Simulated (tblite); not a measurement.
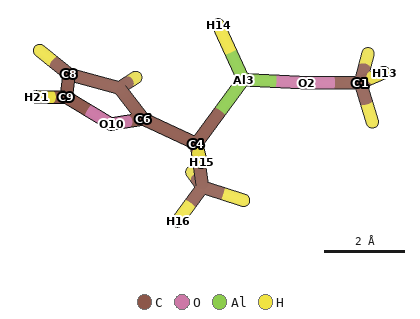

**Figure 1.** The input geometry (stick view, seen at a tilt; atoms are numbered from 1 in the order of the input). Sticks mark near contacts. Bond lengths as drawn: Al–C 2.04 Å, Al–H 1.53 Å, Al–O 1.64 Å, C–C 1.36 to 1.54 Å, C–H 1.07 to 1.10 Å and C–O 1.35 to 1.40 Å.

**Frequency calculation of C7H11AlO2**

The run: frequency calculation of C7H11AlO2. Method and program: GFN2-xTB harmonic vibrations, gas phase (tblite 0.8.0).

It belongs to a series of runs on one base structure; here: H on C replaced by 2-furyl.

**Input file**
```
{"job": {"kind": "ir", "xc": "GFN2-xTB", "basis": "xTB"}, "charge": 0, "multiplicity": 1}
C      4.068195     0.624682    -0.577715
O      2.678111     0.688231    -0.424655
Al     1.041379     0.799923    -0.318594
C     -0.099142    -0.188840     1.050439
C      0.249398    -1.684995     1.160096
C     -1.459666     0.047544     0.512227
C     -1.976031    -0.203177    -0.730867
C     -3.320485     0.240733    -0.706232
C     -3.520947     0.745763     0.538911
O     -2.402154     0.634998     1.282032
H      4.321540     0.564661    -1.638211
H      4.461634    -0.257232    -0.067885
H      4.529901     1.518625    -0.152778
H      0.333509     1.686873    -1.343027
H     -0.078172     0.234223     2.064350
H     -0.361556    -2.175901     1.918212
H      1.298130    -1.802686     1.433419
H      0.088413    -2.187493     0.207992
H     -1.457937    -0.669516    -1.547321
H     -4.029575     0.198414    -1.507601
H     -4.373464     1.202111     1.001439
```

The first line tells a small driver script what to run in tblite; the rest is the geometry in Å.

Launch command:
```bash
OMP_NUM_THREADS=1 python <driver script> task.json out
```

**What the program printed**
```
mode    cm-1     km/mol
  1      18.9      0.31
  2      21.2      0.01
  3      46.6      0.19
  4      68.1      0.88
  5     105.2      0.24
  6     151.2      0.97
  7     165.7      1.61
  8     192.5      0.42
  9     207.2      1.90
 10     208.2     12.58
 11     295.3     17.01
 12     369.3     22.73
 13     440.1     61.33
 14     541.9     37.39
 15     585.8      0.82
 16     611.4     39.43
 17     632.6      5.03
 18     676.1      5.06
 19     726.0    172.52
 20     752.4     10.62
 21     795.7      4.93
 22     837.8      2.42
 23     858.3      0.99
 24     924.5     18.65
 25     964.4     10.80
 26    1016.2      6.43
 27    1033.7     28.83
 28    1059.4      6.92
 29    1093.4     17.57
 30    1114.2      7.16
 31    1135.8      1.61
 32    1139.6      0.50
 33    1140.6      0.32
 34    1201.8     37.36
 35    1213.9    242.49
 36    1217.7     62.06
 37    1301.3      6.18
 38    1375.6     19.89
 39    1397.2      1.08
 40    1415.4      1.37
 41    1477.9      2.92
 42    1480.3      3.08
 43    1484.3     26.11
 44    1489.1      5.41
 45    1495.5     12.13
 46    1573.3      7.60
 47    1848.2    259.31
 48    2882.0     19.39
 49    2963.2     33.62
 50    2964.9     31.04
 51    2975.9     47.27
 52    2989.7     42.15
 53    2997.7     30.81
 54    3017.7     19.22
 55    3139.7     26.21
 56    3165.0      8.49
 57    3183.6     27.58
```

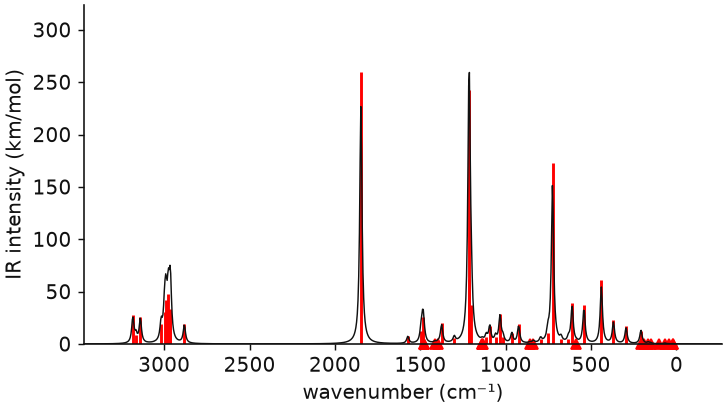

**Figure 2.** Harmonic infrared spectrum, unscaled: sticks (degenerate modes added up, dark ones marked on the axis) with a Lorentzian envelope of 16 cm⁻¹ full width, scaled to the tallest stick. 57 modes from 19 to 3184 cm⁻¹, none imaginary. The strongest line is at 1848 cm⁻¹ (259 km/mol).

**Summary**

- outcome: converged
- total energy: −811.9143 eV
- zero-point energy: 100.3280 kcal/mol
- hardware: 1 CPU thread, shared host
- wall time: 0.87 s
- peak memory: 0.18 GiB

Hardware used: one thread of Arm Neoverse V2. The machine was shared with other jobs.
